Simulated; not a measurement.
# Se on Al(100), ontop start, 2x2 cell: work function, bands and core levels, part 4 of 5

Wanted: core-level shifts and unfolded surface bands for Se on Al(100), ontop start, 2x2 cell.

DFT, PBE, plane-wave PAW, default files, scalar-relativistic.

So far, work function, upper face (eV): step 2 (the clean face) 4.27; step 3 (relaxing the atoms) 4.86.

## Step 4: Layer-resolved bands, DOS and potential (continued)

The intensity has structure finer than the step of the table below, so its rows give means over 2 eV, whole bins alone (the curve runs from -14.8 to 1.38 eV). Peaks (eV: height): Se K-beta valence -2.5: 100.0; Se K-beta valence, E along x -3.4: 98.2; Se K-beta valence, E along y -1.8: 129; Se K-beta valence, E along z -3.1: 100; Se L3-N1 -12.8: 99.8.

Shapes are the site's partial DOS without matrix elements, which overweights lines from ligand s bands. Table of intensity by emission energy less the core level's binding energy, zero at the Fermi level; means over each step; 7 of 10 lines; values in % of the unpolarised maximum:

```csv
emission energy less the core level's binding energy (eV),Se K-beta valence,"Se K-beta valence, E along x","Se K-beta valence, E along y","Se K-beta valence, E along z",Se L3-N1,Al K-beta,"Al K-beta, E along x"
-12,3.69,3.43,2.83,4.79,60.6,4.78,5.14
-10,6.13,6.22,4.59,7.57,12.0,18.6,18.9
-8,13.1,13.9,8.72,16.5,7.49,43.0,44.1
-6,33.5,38.6,20.7,41.2,8.02,62.3,64.2
-4,78.3,87.3,61.1,86.4,7.66,80.0,84.3
-2,93.1,75.6,120,83.3,3.32,97.7,97.4
0,47.7,34.2,71.1,36.7,1.42,54.6,50.1
```

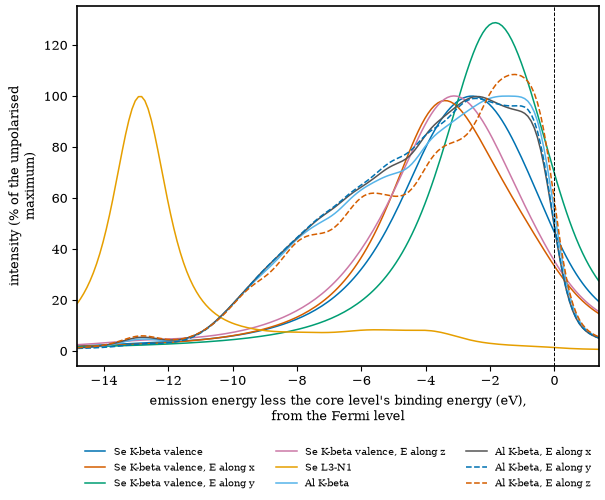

Intensity, plotted against emission energy less the core level's binding energy.

Window up to 3.2 eV. Shell moments, by row:

```csv
element,shell,occupied states an atom,centre of occupied part (eV),rms width of occupied part (eV),centre up to the window's top (eV),rms width up to the window's top (eV)
Se,4s,1.773,-11.82,2.716,-11.43,3.51
Se,4p,4.438,-2.785,1.585,-2.137,2.125
Al,3s,0.9708,-4.701,2.969,-2.852,3.841
Al,3p,1.972,-4.076,2.811,-2.128,3.588
```

The broadened DOS, unweighted empty DOS by E, zero at the Fermi level; read off at these points:

```csv
E (eV),"broadened DOS, unweighted empty DOS (states/eV/cell)"
-0.93,1.1e-4
-0.53,0.0765
-0.12,2.65
-0.03,4.24
0.28,8.32
0.68,9.00
0.97,8.81
1.38,10.2
1.68,11.4
1.77,11.2
2.17,9.46
2.58,9.81
```

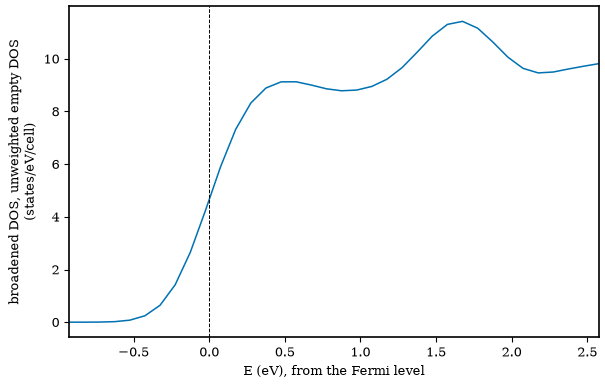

Broadened DOS, unweighted empty DOS, plotted against E.

Recipe: projected DOS times atomic cross section and asymmetry factor (linear light, 10° from the polarisation), occupied states only, Fermi edge at 300 K, a Lorentzian width of 0.1 eV growing by 0.05 eV per eV of binding energy, and a resolution of 0.35 eV. Each atom is damped by exp[−depth/(λ cos θ)], θ = 75° from the normal, λ from the universal curve. Curves are cut 10 eV under the photon energy, above any shell that the free atom's threshold puts out of reach, or at the lower edge of the window: 11.2 eV at 21.2 eV, 14.8 eV at 150 eV, 14.8 eV at 1486.7 eV, 14.8 eV at 2984.3 eV and 14.8 eV at 8047.8 eV. Matrix elements of the solid and inelastic losses aren't modelled, nor non-dipole terms, which matter above 3 keV.

How the area divides among the shells (%):

```csv
shell,21.2 eV,150 eV,1486.7 eV,2984.3 eV,8047.8 eV
Se 4s,0.0,29.2,25.3,31.1,43.2
Se 4p,93.0,26.1,35.5,28.7,16.9
Al 3s,5.7,21.3,34.1,37.7,39.1
Al 3p,1.3,23.5,5.1,2.5,0.8
```

Regions along c: top from 14.6 to 21.5 Å, middle from 10.9 to 14.6 Å, bottom from 3.5 to 10.9 Å.

States with weight above 0.08 nearest the zero at M of the zone, within the window kept, -8.0 to 3.5 eV (levels that the program groups as degenerate share a row):

```csv
E (eV),"weight, total","weight, top","weight, middle","weight, bottom"
-1.19,0.70,0.05,0.37,0.28
-1.02,0.35,0.10,0.12,0.13
-0.55,0.95,0.14,0.36,0.45
-0.42,1.00,0.29,0.33,0.38
-0.30,0.67,0.18,0.23,0.27
-0.09,0.94,0.18,0.28,0.49
0.29,0.12,0.02,0.04,0.06
0.47,0.16,0.09,0.04,0.02
0.88,0.72,0.19,0.22,0.31
1.22,0.37,0.10,0.10,0.17
```

States with weight above 0.08 nearest the zero at Γ of the zone, within the window kept, -8.0 to 3.5 eV (levels that the program groups as degenerate share a row):

```csv
E (eV),"weight, total","weight, top","weight, middle","weight, bottom"
-4.23,0.14,0.08,0.03,0.04
-3.95,0.80,0.20,0.24,0.36
-2.85,0.18,0.08,0.03,0.07
-2.16,0.28,0.08,0.07,0.14
-2.03,0.48,0.13,0.12,0.23
-1.02,0.14,0.08,0.03,0.03
0.96,0.56,0.13,0.17,0.26
1.22,0.35,0.10,0.09,0.16
3.21,0.61,0.10,0.10,0.36
3.39,0.40,0.15,0.04,0.17
```

States with weight above 0.08 nearest the zero at X of the zone, within the window kept, -8.0 to 3.5 eV (levels that the program groups as degenerate share a row):

```csv
E (eV),"weight, total","weight, top","weight, middle","weight, bottom"
-2.16,0.14,0.03,0.04,0.06
-2.03,0.47,0.12,0.14,0.21
-1.80,0.14,0.03,0.04,0.06
-1.73,0.78,0.20,0.23,0.36
-1.02,0.23,0.06,0.08,0.10
0.29,0.41,0.13,0.13,0.14
0.47,0.82,0.14,0.21,0.47
0.96,0.30,0.08,0.08,0.14
1.22,0.17,0.02,0.05,0.10
1.39,0.17,0.05,0.03,0.09
```

The largest force component on a free atom is 0.078 eV/Å, so the geometry isn't quite at rest for these settings. At the Fermi level the DOS is 9.16 states/eV a cell, and on the broadened curves Al 3p holds 64 % of the total there.

## Step 5: Core levels by total-energy differences

XPS shifts tell sites apart. Each chosen atom gets a core hole in a self-consistent pass of its own.

The input, input.yaml:

```yaml
crystal:
  lattice:
    - [5.713422792, 0.0, 0.0]
    - [0.0, 5.713422792, 0.0]
    - [0.0, 0.0, 25.43]
  atoms:
    - { symbol: Se_h, position: [0.2478417124, 0.0, 0.6872638886] }
    - { symbol: Al_h, position: [-0.0135577647, 0.0, 0.6134278352] }
    - { symbol: Al, position: [0.51068196, 0.0, 0.613486198] }
    - { symbol: Al, position: [-0.003504545, 0.5, 0.6134024736] }
    - { symbol: Al_h, position: [0.5060146044, 0.5, 0.6133461046] }
    - { symbol: Al, position: [0.2500518668, 0.2463892097, 0.5338502922] }
    - { symbol: Al, position: [0.7502919894, 0.252762261, 0.5323125422] }
    - { symbol: Al, position: [0.2500518668, 0.7536107903, 0.5338502922] }
    - { symbol: Al, position: [0.7502919894, 0.747237739, 0.5323125422] }
    - { symbol: Al_h, position: [0.0, 0.0, 0.453794731] }
    - { symbol: Al, position: [0.5, 0.0, 0.453794731] }
    - { symbol: Al, position: [0.0, 0.5, 0.453794731] }
    - { symbol: Al, position: [0.5, 0.5, 0.453794731] }
    - { symbol: Al, position: [0.25, 0.25, 0.374360991] }
    - { symbol: Al, position: [0.75, 0.25, 0.374360991] }
    - { symbol: Al, position: [0.25, 0.75, 0.374360991] }
    - { symbol: Al, position: [0.75, 0.75, 0.374360991] }
    - { symbol: Al, position: [0.0, 0.0, 0.294927251] }
    - { symbol: Al, position: [0.5, 0.0, 0.294927251] }
    - { symbol: Al, position: [0.0, 0.5, 0.294927251] }
    - { symbol: Al, position: [0.5, 0.5, 0.294927251] }
kpoints:
  mp_grid: { grid: [8, 8, 1] }
scf:
  occupations: { method: fermi_dirac, width: 0.05 }
  n_extra_bands: 16
hamiltonian:
  xc: pbe
  pseudopotentials: { kind: paw }
output:
  forces: true
  write_potential: true
  volumetric_format: []
  core_levels:
    shells: { Se_h: "3d", Al_h: "2p" }
    counted_from: fermi_level
    add_spin: false
efield:
  axis: 3
  dipole_correction: true
```

Run with:

```bash
$ dft run input.yaml --threads 4 --pin off --max-ram 12288MiB --backend cpu --events-out ev --progress --plain --runs-dir out
```

Numbers of over 12 decimals in the logs are rounded to 6 here.

The program printed:

```text
[...]
Crystal: 21 atoms, lattice volume = 830.117 Å³
Basis set: ecut = 420 eV, 16329 PW (Γ), exchange–correlation on 80×80×360 points (8 copies of the dense FFT grid, shifted against one another)
Bands: 54, of which v1, the nominal top of the filled ones, is band 38 counted from 1 (37 counted from 0)
Symmetry: 2 space group operations
[...]
k-points: 25 of 64 (time reversal used)
[...]
SCF iter   1: F=—  HF=-16216.643640 eV  |F-HF|=—  |Δ(HF+E_count)|=         —  Δρ=2.26e-3  dr2=1.00e0  ethr=1.77e-3  p=-0.171 e·Å  D=-3.74e-2 V/Å  ΔV_dip=0.95 eV  dr2_dipole=6.56e-1  V_vac-E_F(+/−)=5.03/4.09 eV  ⟨swp⟩=8.7  Hψ=7458  notcnv=0  defer=22
[...]
SCF iter   7: F=-16216.607613 eV  HF=-16216.607613 eV  |F-HF|=7.15e-8  |Δ(HF+E_count)|=   4.30e-7  Δρ=1.57e-6  dr2=2.85e-8  ethr=1.32e-10  p=-0.096 e·Å  D=-2.09e-2 V/Å  ΔV_dip=0.53 eV  dr2_dipole=3.14e-12  V_vac-E_F(+/−)=4.84/4.31 eV  ⟨swp⟩=26.5  Hψ=12955  notcnv=0
SCF 1 converged in 7 iterations: F = -16216.607613 eV  dr2 = 2.85e-8
[...]
── core hole 1/4: 3d of Se_h 0 ──
── 3d of Se_h 0: 53.283 eV over the cell without the hole, in 9 iterations ──
── core hole 2/4: 2p of Al_h 1 ──
── 2p of Al_h 1: 73.029 eV over the cell without the hole, in 9 iterations ──
── core hole 3/4: 2p of Al_h 4 ──
── 2p of Al_h 4: 72.840 eV over the cell without the hole, in 9 iterations ──
── core hole 4/4: 2p of Al_h 9 ──
── 2p of Al_h 9: 72.929 eV over the cell without the hole, in 9 iterations ──
SCF converged after 7 iterations
Free energy (F): -16216.607613 eV
[...]
Internal energy: -16216.532226 eV  (E = F + TS)
E sigma→0 (E₀):  -16216.569920 eV
Entropy (-TS):   -0.075388 eV (-3.590 meV/atom)
Fermi energy:    0.823288 eV
Dipole field:    D = -0.020889 V/Å  (p = -0.095830 e·Å, saw-weighted, corrected)
Work function:   Φ+ = 4.8394 eV   Φ− = 4.3082 eV
[...]
--- Forces (eV/Å), atoms counted from 1 ---
  atom   1  Se_h     0.00569533     0.00000000     0.02071127
  atom   2  Al_h     0.04117556     0.00000000     0.00543154
  atom   3  Al      -0.04361553     0.00000000     0.01488864
  atom   4  Al       0.00260865     0.00000000    -0.01111383
  atom   5  Al_h    -0.00596915     0.00000000    -0.01329135
  atom   6  Al       0.00421383    -0.00545017     0.07775172
  atom   7  Al      -0.00469002     0.06204504     0.06724871
  atom   8  Al       0.00421383     0.00545017     0.07775172
  atom   9  Al      -0.00469002    -0.06204504     0.06724871
  atom  10  Al_h     0.09867624     0.00000000     0.00086197
  atom  11  Al      -0.09505161     0.00000000     0.00295639
  atom  12  Al      -0.01531121     0.00000000     0.00486783
  atom  13  Al       0.01399646     0.00000000     0.00484554
  atom  14  Al       0.00017361    -0.03560624     0.04470764
  atom  15  Al      -0.00087171     0.02324324     0.05255731
  atom  16  Al       0.00017361     0.03560624     0.04470764
  atom  17  Al      -0.00087171    -0.02324324     0.05255731
  atom  18  Al      -0.07318824     0.00000000    -0.13672420
  atom  19  Al       0.07340777     0.00000000    -0.13652436
  atom  20  Al       0.01311081     0.00000000    -0.12113861
  atom  21  Al      -0.01318865     0.00000000    -0.12032264
  max |Σ_I F_I| component: 2.10e-5 eV/Å
--- Band table (eV; the first three rows and the last of 25) ---
  k-point 0: bands = [... 34 lower, -0.4846, -0.3639, -0.1990, 0.2719, 0.4069, 0.5274, 0.7359, 1.1153, ... 12 higher]
  k-point 1: bands = [... 34 lower, -0.0980, -0.0071, 0.1762, 0.2181, 0.3439, 0.7888, 0.9189, 1.3180, ... 12 higher]
  k-point 2: bands = [... 34 lower, -0.4897, -0.0059, 0.2217, 0.9386, 0.9713, 1.3383, 1.3681, 1.4075, ... 12 higher]
  k-point 24: bands = [... 34 lower, 1.0544, 1.0881, 1.1080, 1.1498, 1.3892, 1.4644, 1.6966, 1.6999, ... 12 higher]
--- Core levels from the Fermi level (as output.core_levels.counted_from types it; a hole's nearest image at 5.7 Å) ---
  the holes have no spin, as output.core_levels.add_spin types it
  atom         alike  shell      binding/eV   shift/eV difference/eV images/eV   SCF
  Se_h 0           1     3d          53.283     +0.000        53.283         –     9
  Al_h 1           1     2p          73.029     +0.000        73.029         –     9
  Al_h 4           1     2p          72.840     -0.189        72.840         –     9
  Al_h 9           1     2p          72.929     -0.099        72.929         –     9
  the dataset of Se_h with a 3d hole: scattering error 0.004 eV; free atom: scalar-relativistic, large and small components
  the two lines of Se_h's 3d: 3d3/2 +0.507 eV and 3d5/2 -0.338 eV off its levels, 2 : 3 in strength
  the dataset of Al_h with a 2p hole: scattering error 0.001 eV (0.004 eV in the local channel); free atom: scalar-relativistic, large and small components
  the two lines of Al_h's 2p: 2p1/2 +0.276 eV and 2p3/2 -0.138 eV off its levels, 1 : 2 in strength
```

Wall time 3.5 min (4 threads of Arm Neoverse V1, shared host); peak memory 2 GiB.

Levels are total-energy differences with one electron taken from the core. The electron goes to the Fermi level, so the difference is a binding energy from E_F. The hole's nearest image is 5.7 Å away, and the holes carry no spin, so absolute levels are rough.

```csv
atom,region,shell,level (eV),shift (eV),"potential at nucleus, shift (V)",j lines (eV),doubts
Se1,adsorbate,3d,53.28,-,+0.00,53.79 / 52.95,-
Al2,layer 1,2p,73.03,+0.10,+0.16,73.31 / 72.89,-
Al5,layer 1,2p,72.84,-0.09,+0.06,73.12 / 72.70,-
Al10,layer 3,2p,72.93,+0.00,+0.00,73.21 / 72.79,-
```

Levels of p, d and f shells are means over their two j lines, weighted by degeneracy; the splitting comes from the atom's own solve. Shifts count from the last listed atom of each element. A higher potential at the nucleus binds core electrons more tightly, so that column is a rough initial-state shift.

The Al 2p lines of the listed atoms alone (other atoms of the cell aren't counted), as Gaussians 0.5 eV wide, no depth weighting. Table of intensity by Al 2p level; read off at these points:

```csv
Al 2p level (eV),intensity (%)
71.750,0.00163
72.000,0.172
72.250,4.93
72.500,39.1
72.750,93.9
72.845,100.0
73.000,89.0
73.250,56.0
73.500,20.4
73.750,2.58
74.000,0.0936
74.250,9.1e-4
```

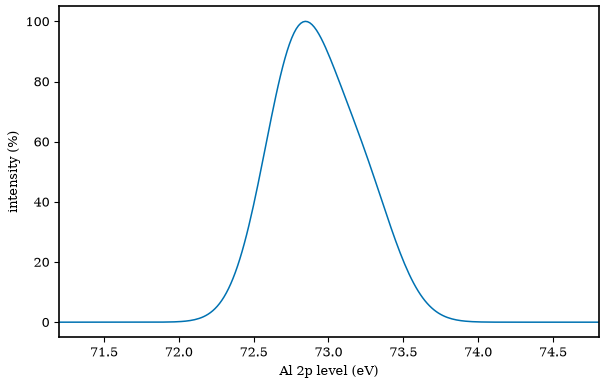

Intensity, plotted against Al 2p level.

## Step 6: Without the dipole correction

Leaving out the dipole correction shows the spurious field between unlike faces.

Edit input.yaml of step 5 so:

```diff
@@ -6,7 +6,7 @@
   atoms:
-    - { symbol: Se_h, position: [0.2478417124, 0.0, 0.6872638886] }
-    - { symbol: Al_h, position: [-0.0135577647, 0.0, 0.6134278352] }
+    - { symbol: Se, position: [0.2478417124, 0.0, 0.6872638886] }
+    - { symbol: Al, position: [-0.0135577647, 0.0, 0.6134278352] }
     - { symbol: Al, position: [0.51068196, 0.0, 0.613486198] }
     - { symbol: Al, position: [-0.003504545, 0.5, 0.6134024736] }
-    - { symbol: Al_h, position: [0.5060146044, 0.5, 0.6133461046] }
+    - { symbol: Al, position: [0.5060146044, 0.5, 0.6133461046] }
     - { symbol: Al, position: [0.2500518668, 0.2463892097, 0.5338502922] }
@@ -15,3 +15,3 @@
     - { symbol: Al, position: [0.7502919894, 0.747237739, 0.5323125422] }
-    - { symbol: Al_h, position: [0.0, 0.0, 0.453794731] }
+    - { symbol: Al, position: [0.0, 0.0, 0.453794731] }
     - { symbol: Al, position: [0.5, 0.0, 0.453794731] }
@@ -31,3 +31,3 @@
   occupations: { method: fermi_dirac, width: 0.05 }
-  n_extra_bands: 16
+  n_extra_bands: 23
 hamiltonian:
@@ -39,8 +39,12 @@
   volumetric_format: []
-  core_levels:
-    shells: { Se_h: "3d", Al_h: "2p" }
-    counted_from: fermi_level
-    add_spin: false
-efield:
-  axis: 3
-  dipole_correction: true
+  dos:
+    projected:
+      site_lists:
+        adsorbate: [0]
+        layer_1: [1, 2, 3, 4]
+        layer_2: [5, 6, 7, 8]
+        layer_3: [9, 10, 11, 12]
+        other_layers: [13, 14, 15, 16, 17, 18, 19, 20]
+    de: 0.05
+    e_range: [-30, 12]
+    method: { smearing: { sigma: 0.15, scheme: gaussian } }
```

The program printed:

```text
[...]
Crystal: 21 atoms, lattice volume = 830.117 Å³
Basis set: ecut = 420 eV, 16329 PW (Γ), exchange–correlation on 80×80×360 points (8 copies of the dense FFT grid, shifted against one another)
Bands: 61, of which v1, the nominal top of the filled ones, is band 38 counted from 1 (37 counted from 0)
Symmetry: 2 space group operations
[...]
k-points: 25 of 64 (time reversal used)
[...]
SCF iter   1: F=—  HF=-16216.627940 eV  |F-HF|=—  |Δ(HF+E_count)|=         —  Δρ=1.75e-3  dr2=4.67e-1  ethr=1.77e-3  ⟨swp⟩=7.8  Hψ=7940  notcnv=0  defer=141
[...]
SCF iter   7: F=-16216.609528 eV  HF=-16216.609528 eV  |F-HF|=4.88e-8  |Δ(HF+E_count)|=   5.88e-7  Δρ=1.25e-6  dr2=1.97e-8  ethr=1.32e-10  ⟨swp⟩=32.6  Hψ=15721  notcnv=0
SCF 1 converged in 7 iterations: F = -16216.609528 eV  dr2 = 1.97e-8
[...]
SCF converged after 7 iterations
Free energy (F): -16216.609528 eV
[...]
Internal energy: -16216.534126 eV  (E = F + TS)
E sigma→0 (E₀):  -16216.571827 eV
Entropy (-TS):   -0.075402 eV (-3.591 meV/atom)
Fermi energy:    0.835722 eV
[...]
--- Forces (eV/Å), atoms counted from 1 ---
  atom   1  Se     0.00570117     0.00000000     0.02928671
  atom   2  Al     0.03825196     0.00000000     0.00260799
  atom   3  Al    -0.04066710     0.00000000     0.01206746
  atom   4  Al     0.00219116     0.00000000    -0.01287858
  atom   5  Al    -0.00557383     0.00000000    -0.01498408
  atom   6  Al     0.00421020    -0.00566153     0.07859563
  atom   7  Al    -0.00469056     0.06246926     0.06684504
  atom   8  Al     0.00421020     0.00566153     0.07859563
  atom   9  Al    -0.00469056    -0.06246926     0.06684504
  atom  10  Al     0.09877741     0.00000000     0.00121580
  atom  11  Al    -0.09515800     0.00000000     0.00329988
  atom  12  Al    -0.01558362     0.00000000     0.00503698
  atom  13  Al     0.01426979     0.00000000     0.00501030
  atom  14  Al     0.00017413    -0.03550039     0.04510705
  atom  15  Al    -0.00087033     0.02330916     0.05298587
  atom  16  Al     0.00017413     0.03550039     0.04510705
  atom  17  Al    -0.00087033    -0.02330916     0.05298587
  atom  18  Al    -0.07330154     0.00000000    -0.13737421
  atom  19  Al     0.07352411     0.00000000    -0.13717196
  atom  20  Al     0.01341395     0.00000000    -0.12201010
  atom  21  Al    -0.01349311     0.00000000    -0.12118818
  max |Σ_I F_I| component: 1.48e-5 eV/Å
--- Band table (eV; the first three rows and the last of 25) ---
  k-point 0: bands = [... 34 lower, -0.4721, -0.3525, -0.1882, 0.2843, 0.4194, 0.5397, 0.7482, 1.1277, ... 19 higher]
  k-point 1: bands = [... 34 lower, -0.0857, 0.0053, 0.1887, 0.2307, 0.3556, 0.8008, 0.9314, 1.3305, ... 19 higher]
  k-point 2: bands = [... 34 lower, -0.4778, 0.0052, 0.2333, 0.9511, 0.9838, 1.3508, 1.3805, 1.4199, ... 19 higher]
  k-point 24: bands = [... 34 lower, 1.0670, 1.1006, 1.1205, 1.1624, 1.4024, 1.4764, 1.7094, 1.7125, ... 19 higher]
```

Wall time 48 s (4 threads); peak memory 2 GiB; 3.1 min of CPU time.

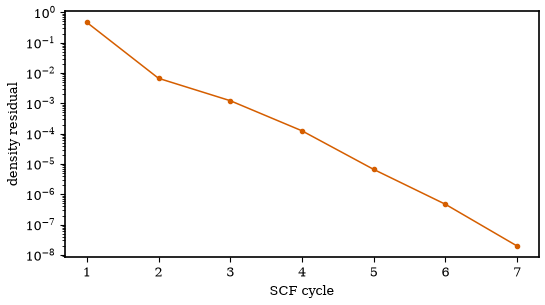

Residual by cycle in this run.

The run finished; it serves as a test, and its numbers are not taken as the result.

(Part 4 of 5 ends here.)

[Logs are printed without paths, hosts, clocks, repeated set-up lines and the standing remarks that a program may print on its own settings, such as how far it seeks lower states.]

[Hosts, paths, dates, database ids (printed as entryN), source tags and the programs' standing remarks are cut or masked in the printed files.]

[Maps of the electrostatic potential energy from the program leave out the sawtooth potential of an applied field or a dipole correction, so their vacuum need not be flat; work functions include it.]
